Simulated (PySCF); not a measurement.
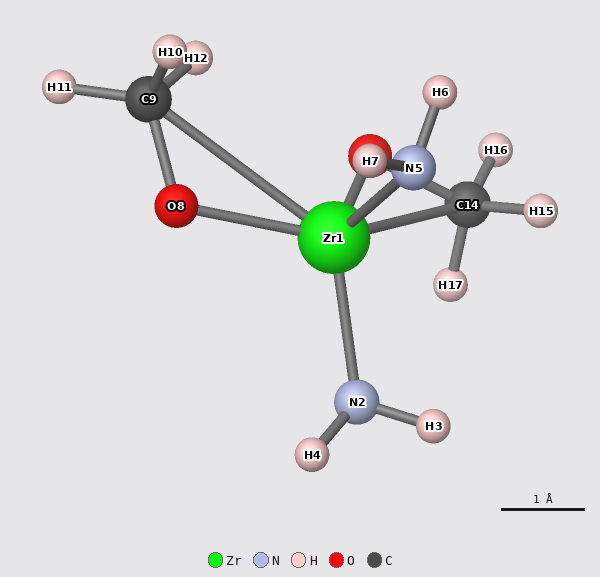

**Figure 1.** The structure as given in the input (ball-and-stick view, seen at a tilt; atoms are numbered from 1 in the order of the input). Sticks mark near contacts.

**C$_{2}$H$_{10}$N$_{2}$O$_{2}$Zr: geometry relaxation (part 1 of 3)**

C$_{2}$H$_{10}$N$_{2}$O$_{2}$Zr (Zr(NH2)2(OMe)2), computed with PBE0-D3(BJ)/def2-SVP geometry optimisation, gas phase (PySCF 2.14.0).

It belongs to a series of runs on one base structure; here: two ligands: OMe to NH2.

**Log**
```
step   0  E = -388.72221100  max force = 0.052596
step   1  E = -388.74301874  max force = 0.020419
step   2  E = -388.74918956  max force = 0.012876
step   3  E = -388.75643061  max force = 0.015646
step   4  E = -388.76090679  max force = 0.022227
step   5  E = -388.76488235  max force = 0.020540
step   6  E = -388.76711254  max force = 0.009699
step   7  E = -388.76865119  max force = 0.006929
step   8  E = -388.76920451  max force = 0.011587
step   9  E = -388.76969319  max force = 0.005143
step  10  E = -388.76998420  max force = 0.004467
step  11  E = -388.77027630  max force = 0.004270
step  12  E = -388.77056984  max force = 0.003966
step  13  E = -388.77093148  max force = 0.003889
step  14  E = -388.77139033  max force = 0.003675
step  15  E = -388.77195707  max force = 0.003284
step  16  E = -388.77261479  max force = 0.002555
step  17  E = -388.77325424  max force = 0.002250
step  18  E = -388.77357383  max force = 0.002317
step  19  E = -388.77360445  max force = 0.002314
step  20  E = -388.77365492  max force = 0.001931
step  21  E = -388.77367075  max force = 0.001835
step  22  E = -388.77368695  max force = 0.001618
step  23  E = -388.77370346  max force = 0.001515
step  24  E = -388.77372577  max force = 0.001422
step  25  E = -388.77375068  max force = 0.001387
step  26  E = -388.77378142  max force = 0.001313
step  27  E = -388.77381939  max force = 0.001066
step  28  E = -388.77385896  max force = 0.000653
step  29  E = -388.77388252  max force = 0.000362
step  30  E = -388.77389227  max force = 0.000415
optimisation converged
```

**Trajectory as extended XYZ (Å, eV, eV/Å), 31 frames, from step=0 to step=30**
```
17
Properties=species:S:1:pos:R:3:forces:R:3 step=0 energy=-10577.67014
Zr    0.1395    0.2404    0.3839   -1.1395   2.7046  -0.1202
N     0.3107    0.2841    2.3895   -0.4538   2.0240   0.9087
H     1.0679   -0.2328    2.7446    1.3567  -1.3052   0.9176
H     0.4212    1.2054    2.8794   -0.4724  -0.8953  -0.5087
N     1.8929    0.4499   -0.5701    0.7907   1.7372   0.1170
H     1.9203   -0.0791   -1.4090    0.4042  -0.7926  -1.2302
H     2.1783    1.4217   -0.8255    0.0169  -0.9812   0.3613
O    -0.8767    1.8366   -0.2322    0.6857  -0.4725   2.2053
C    -1.2800    1.7523   -1.5127   -0.2217  -0.3048  -2.2196
H    -0.4549    2.0910   -2.1821   -0.3400   0.0967  -0.2301
H    -2.1788    2.3646   -1.7349    0.0877  -0.0639   0.0729
H    -1.5148    0.6949   -1.8368   -0.0635   0.4959   0.0807
O    -0.7230   -1.2843   -0.3340    0.0398  -2.6790   0.4698
C    -0.3378   -2.4510    0.4424    1.7005   1.6121  -1.5398
H     0.8014   -2.5855    0.5016   -1.0204   0.3584  -0.0425
H    -0.6725   -3.3090   -0.0744   -0.6894  -1.4448  -0.5920
H    -0.7223   -2.3999    1.4305   -0.6815  -0.0895   1.3499
17
Properties=species:S:1:pos:R:3:forces:R:3 step=1 energy=-10578.23634
Zr    0.1313    0.2822    0.3721    0.0910   0.3807   0.0607
N     0.3432    0.3237    2.4693    0.5168   0.0052  -0.8537
H     1.0953   -0.2346    2.8855   -0.2162  -0.0665  -0.0032
H     0.3913    1.2170    2.9628   -0.2470  -0.0037   0.0013
N     1.9776    0.4760   -0.6206   -1.0500  -0.1802   0.0480
H     2.0928   -0.0894   -1.4653    0.1646  -0.0252   0.1364
H     2.3321    1.4037   -0.8502    0.1708  -0.0062   0.1534
O    -0.8906    1.8451   -0.2433    0.3728  -0.3922   0.3353
C    -1.3301    1.7986   -1.5568   -0.2973   0.0150  -1.0079
H    -0.5832    2.1824   -2.2865    0.0266   0.0294   0.2734
H    -2.2455    2.3952   -1.7292   -0.0005   0.0042   0.2724
H    -1.5766    0.7647   -1.8923    0.0007   0.0958   0.0890
O    -0.7264   -1.3735   -0.3220    0.6958   0.2242   0.8781
C    -0.3473   -2.5102    0.4428   -0.0425   0.3022  -0.6902
H     0.7591   -2.5861    0.5094   -0.0311  -0.0994   0.1217
H    -0.6866   -3.4187   -0.0772   -0.0605  -0.1321   0.1426
H    -0.7647   -2.4765    1.4618   -0.0940  -0.1513   0.0427
17
Properties=species:S:1:pos:R:3:forces:R:3 step=2 energy=-10578.40426
Zr    0.1390    0.3061    0.3631   -0.0559  -0.0858   0.0221
N     0.3652    0.3508    2.4179    0.6621  -0.2461  -0.2387
H     1.0964   -0.2227    2.8621   -0.3734   0.1534  -0.1007
H     0.3660    1.2340    2.9210   -0.1848   0.1243   0.1708
N     1.9602    0.4682   -0.6055   -0.4734  -0.3336  -0.3897
H     2.1296   -0.1214   -1.4290    0.0933   0.0915   0.3074
H     2.3667    1.3747   -0.8150    0.2316   0.1306   0.1138
O    -0.8838    1.8385   -0.2568   -0.0781   0.0693  -0.3147
C    -1.3550    1.8267   -1.5754   -0.2090   0.1088  -0.3048
H    -0.6231    2.2341   -2.2999    0.0828   0.0473   0.1825
H    -2.2776    2.4209   -1.6974   -0.0024   0.0416   0.2183
H    -1.6062    0.8037   -1.9191   -0.0016  -0.0533   0.0060
O    -0.6801   -1.3752   -0.2834    0.4693   0.0542   0.6012
C    -0.3336   -2.5295    0.4477   -0.3782  -0.1903  -0.2960
H     0.7615   -2.6311    0.5404    0.1822  -0.0683   0.1152
H    -0.6785   -3.4442   -0.0773   -0.0010   0.1776   0.0925
H    -0.7752   -2.5343    1.4668    0.0365  -0.0211  -0.1851
17
Properties=species:S:1:pos:R:3:forces:R:3 step=3 energy=-10578.60130
Zr    0.1570    0.3483    0.3388   -0.4425  -0.0875  -0.2551
N     0.4219    0.4238    2.3486    0.4729  -0.0115   0.4428
H     1.0989   -0.1617    2.8501   -0.2328   0.1645  -0.1094
H     0.3085    1.2784    2.8876   -0.1347   0.0292   0.1710
N     1.9626    0.4405   -0.5963    0.2878  -0.1295  -0.6544
H     2.2421   -0.2041   -1.3411   -0.0376   0.0313   0.2456
H     2.4889    1.2958   -0.7548    0.1241   0.0783   0.1619
O    -0.9057    1.8462   -0.3260   -0.2109  -0.0743  -0.6282
C    -1.4477    1.9023   -1.6338    0.0643   0.1308   0.7734
H    -0.7331    2.3595   -2.3341    0.0405   0.0776  -0.1053
H    -2.3744    2.4981   -1.6343   -0.0156   0.0633  -0.0198
H    -1.7088    0.8960   -2.0016   -0.0202  -0.1064  -0.1361
O    -0.5649   -1.3975   -0.1897    0.1889  -0.0205   0.1352
C    -0.2998   -2.5963    0.4605   -0.3746  -0.8046   0.3376
H     0.7799   -2.7691    0.6173    0.1449   0.0594   0.0184
H    -0.6628   -3.4945   -0.0909    0.0220   0.4204  -0.1451
H    -0.7913   -2.6663    1.4600    0.1234   0.1795  -0.2326
17
Properties=species:S:1:pos:R:3:forces:R:3 step=4 energy=-10578.72310
Zr    0.1727    0.3774    0.3136   -0.1053  -0.2505  -0.0795
N     0.4737    0.5060    2.3182    0.1013   0.2856   0.3327
H     1.1114   -0.0749    2.8603   -0.0006   0.0041  -0.0477
H     0.2519    1.3205    2.8875   -0.1049  -0.0258   0.0790
N     1.9902    0.4127   -0.6049    0.3807   0.0647  -0.4590
H     2.3421   -0.2814   -1.2628   -0.0978  -0.0959   0.0899
H     2.6056    1.2182   -0.7020   -0.0071   0.0561   0.1664
O    -0.9279    1.8283   -0.3927   -0.3139  -0.0861  -0.8014
C    -1.5374    1.9611   -1.6715    0.2598   0.0818   1.1430
H    -0.8517    2.4676   -2.3659   -0.0046   0.0594  -0.1518
H    -2.4560    2.5594   -1.5662   -0.0472   0.0343  -0.1429
H    -1.8122    0.9749   -2.0817   -0.0396  -0.0244  -0.1450
O    -0.4549   -1.4208   -0.1066    0.0707  -0.0397  -0.0740
C    -0.2696   -2.6663    0.4644   -0.3018  -0.7448   0.5905
H     0.7924   -2.9005    0.6694    0.0779   0.1095  -0.0858
H    -0.6586   -3.5154   -0.1371    0.0361   0.3822  -0.2796
H    -0.8004   -2.7675    1.4384    0.0963   0.1896  -0.1347
17
Properties=species:S:1:pos:R:3:forces:R:3 step=5 energy=-10578.83129
Zr    0.2014    0.3915    0.2923    0.0771  -0.2324  -0.1603
N     0.5352    0.6240    2.2886   -0.2506   0.4710   0.1859
H     1.1455    0.0587    2.8672    0.1933  -0.1481   0.0244
H     0.1846    1.3762    2.8812   -0.0529  -0.0383  -0.0443
N     2.0350    0.3743   -0.6132    0.2688   0.2235  -0.1177
H     2.4392   -0.3779   -1.1621   -0.1041  -0.1790  -0.0517
H     2.7249    1.1252   -0.6197   -0.1162   0.0350   0.0999
O    -0.9560    1.7864   -0.4758   -0.1498  -0.3012  -0.6419
C    -1.6366    2.0186   -1.6972    0.3932   0.0414   1.0562
H    -0.9935    2.5817   -2.3929   -0.0189   0.0180  -0.0877
H    -2.5381    2.6172   -1.4878   -0.0822  -0.0130  -0.1702
H    -1.9365    1.0688   -2.1737   -0.0679   0.0384  -0.0813
O    -0.3229   -1.4543   -0.0089    0.0505  -0.1709  -0.1144
C    -0.2365   -2.7569    0.4638   -0.2056   0.0596   0.6819
H     0.8021   -3.0577    0.7022    0.0079   0.0639  -0.1742
H    -0.6669   -3.5108   -0.2095    0.0214   0.0875  -0.4376
H    -0.8094   -2.8658    1.4056    0.0360   0.0446   0.0329
17
Properties=species:S:1:pos:R:3:forces:R:3 step=6 energy=-10578.89197
Zr    0.2149    0.3762    0.2903    0.2426  -0.0038  -0.0483
N     0.5526    0.6837    2.2882   -0.3158   0.3606  -0.0178
H     1.1710    0.1334    2.8740    0.1724  -0.1008   0.0326
H     0.1540    1.4153    2.8779    0.0002  -0.0747  -0.0824
N     2.0546    0.3635   -0.6205    0.0299   0.2106   0.0814
H     2.4579   -0.4097   -1.1395   -0.0271  -0.0941  -0.0787
H     2.7517    1.1074   -0.5862   -0.0930  -0.0490   0.0158
O    -0.9611    1.7451   -0.4966    0.0182  -0.3488  -0.2939
C    -1.6520    2.0149   -1.6856    0.1932   0.0843   0.4988
H    -1.0249    2.5981   -2.3845   -0.0184  -0.0130  -0.0069
H    -2.5548    2.6106   -1.4644   -0.0452  -0.0268  -0.0868
H    -1.9636    1.0846   -2.1971   -0.0456   0.0564  -0.0204
O    -0.2918   -1.4709    0.0074    0.0250  -0.1449  -0.0449
C    -0.2374   -2.7842    0.4615   -0.0665   0.3906   0.4601
H     0.8010   -3.0976    0.6845   -0.0621  -0.0357  -0.1374
H    -0.6864   -3.4868   -0.2459   -0.0056  -0.1530  -0.3895
H    -0.8141   -2.8843    1.3968   -0.0020  -0.0581   0.1185
17
Properties=species:S:1:pos:R:3:forces:R:3 step=7 energy=-10578.93384
Zr    0.2300    0.3558    0.2973    0.2653   0.1062  -0.0791
N     0.5617    0.7449    2.2829   -0.1776   0.1000  -0.0507
H     1.2040    0.2193    2.8716    0.0620   0.0194  -0.0007
H     0.1281    1.4635    2.8598    0.0008  -0.0262  -0.0162
N     2.0674    0.3696   -0.6233   -0.1688   0.0367   0.1683
H     2.4641   -0.4112   -1.1384    0.0296   0.0251  -0.0706
H     2.7593    1.1129   -0.5614    0.0236  -0.0356  -0.0418
O    -0.9579    1.7000   -0.4977    0.1630  -0.3563   0.0830
C    -1.6435    1.9978   -1.6625   -0.1071   0.1888  -0.1240
H    -1.0237    2.5954   -2.3589   -0.0008  -0.0162   0.0420
H    -2.5524    2.5892   -1.4468    0.0012  -0.0205   0.0126
H    -1.9632    1.0872   -2.2064   -0.0118   0.0229   0.0261
O    -0.2854   -1.4892    0.0086    0.0376  -0.1148   0.1817
C    -0.2564   -2.8055    0.4615   -0.0708   0.3211  -0.0326
H     0.7794   -3.1411    0.6521   -0.0202  -0.0607  -0.0494
H    -0.7165   -3.4731   -0.2792    0.0017  -0.1724  -0.1264
H    -0.8236   -2.9161    1.4009   -0.0277  -0.0176   0.0779
17
Properties=species:S:1:pos:R:3:forces:R:3 step=8 energy=-10578.94890
Zr    0.2433    0.3466    0.3045    0.0492   0.0444  -0.3416
N     0.5900    0.8112    2.2614   -0.0938  -0.0162   0.1400
H     1.2540    0.3120    2.8521    0.0145   0.0635  -0.0297
H     0.1162    1.5006    2.8396   -0.0147   0.0356   0.0152
N     2.0758    0.3832   -0.6131   -0.0902  -0.0790   0.1468
H     2.4844   -0.4011   -1.1150    0.0076   0.0490  -0.0779
H     2.7776    1.1111   -0.5125    0.0494   0.0274  -0.0446
O    -0.9683    1.6631   -0.5063    0.2670  -0.4566   0.1934
C    -1.6495    1.9901   -1.6609   -0.1919   0.2879  -0.2067
H    -1.0332    2.6106   -2.3403    0.0197  -0.0138   0.0463
H    -2.5598    2.5745   -1.4294    0.0044  -0.0273   0.0012
H    -1.9700    1.1007   -2.2378    0.0051  -0.0252   0.0595
O    -0.2643   -1.5096    0.0257    0.0529  -0.2930   0.2302
C    -0.2754   -2.8411    0.4538   -0.0535   0.5958   0.0849
H     0.7483   -3.2132    0.6296    0.0430  -0.0355   0.0061
H    -0.7524   -3.4935   -0.2851   -0.0971  -0.1273  -0.2724
H    -0.8452   -2.9458    1.3939    0.0284  -0.0298   0.0494
17
Properties=species:S:1:pos:R:3:forces:R:3 step=9 energy=-10578.96219
Zr    0.2542    0.3288    0.3153    0.0742   0.0247  -0.1057
N     0.5893    0.8317    2.2679   -0.0256  -0.0790   0.0927
H     1.2815    0.3659    2.8551   -0.0390   0.0932  -0.0201
H     0.1075    1.5262    2.8335    0.0014   0.0100   0.0192
N     2.0751    0.3978   -0.6121    0.0363  -0.1319   0.0645
H     2.4752   -0.3654   -1.1539    0.0050   0.0832  -0.0521
H     2.7694    1.1345   -0.5187    0.0312   0.0048  -0.0403
O    -0.9569    1.6306   -0.4809    0.0432  -0.2508   0.0257
C    -1.6218    1.9620   -1.6449   -0.2088   0.2639  -0.2094
H    -0.9923    2.5834   -2.3102    0.0037  -0.0053   0.0262
H    -2.5392    2.5417   -1.4296    0.0338  -0.0040   0.0348
H    -1.9358    1.0738   -2.2269    0.0336  -0.0326   0.0504
O    -0.2843   -1.5182    0.0197    0.0818   0.0838   0.2161
C    -0.3098   -2.8355    0.4512   -0.0676  -0.0866  -0.2644
H     0.7133   -3.2276    0.6006    0.0055  -0.0102   0.0779
H    -0.7897   -3.4856   -0.3080   -0.0231   0.0671   0.1364
H    -0.8643   -2.9448    1.4024    0.0143  -0.0303  -0.0519
17
Properties=species:S:1:pos:R:3:forces:R:3 step=10 energy=-10578.97011
Zr    0.2609    0.3287    0.3167    0.0982   0.0916  -0.0908
N     0.5918    0.8362    2.2706   -0.0523  -0.0496   0.0561
H     1.2898    0.3844    2.8600   -0.0086   0.0583  -0.0055
H     0.1016    1.5261    2.8351   -0.0015   0.0071   0.0025
N     2.0827    0.4001   -0.6137    0.0464  -0.1090   0.0676
H     2.4820   -0.3528   -1.1700   -0.0158   0.0544  -0.0489
H     2.7793    1.1353   -0.5207    0.0001   0.0100  -0.0234
O    -0.9580    1.6248   -0.4789    0.0077  -0.2297  -0.0731
C    -1.6201    1.9589   -1.6491   -0.1142   0.1916  -0.0183
H    -0.9865    2.5830   -2.3063   -0.0010  -0.0014   0.0004
H    -2.5384    2.5348   -1.4319    0.0174   0.0046   0.0164
H    -1.9271    1.0676   -2.2286    0.0210  -0.0191   0.0165
O    -0.2804   -1.5159    0.0253    0.0656  -0.0481   0.1900
C    -0.3193   -2.8360    0.4491   -0.0490  -0.0802  -0.1140
H     0.6975   -3.2433    0.6031    0.0094   0.0246   0.0381
H    -0.8102   -3.4850   -0.3001   -0.0322   0.0778   0.0080
H    -0.8742   -2.9475    1.3995    0.0089   0.0170  -0.0215
```

Timing: the PBE0-D3(BJ)/def2-SVP geometry optimisation behind this (17 atoms in its input) took 7.8 min (wall time) on one thread of Arm Neoverse V2, with a peak memory of 0.67 GiB. The host was shared with other jobs.
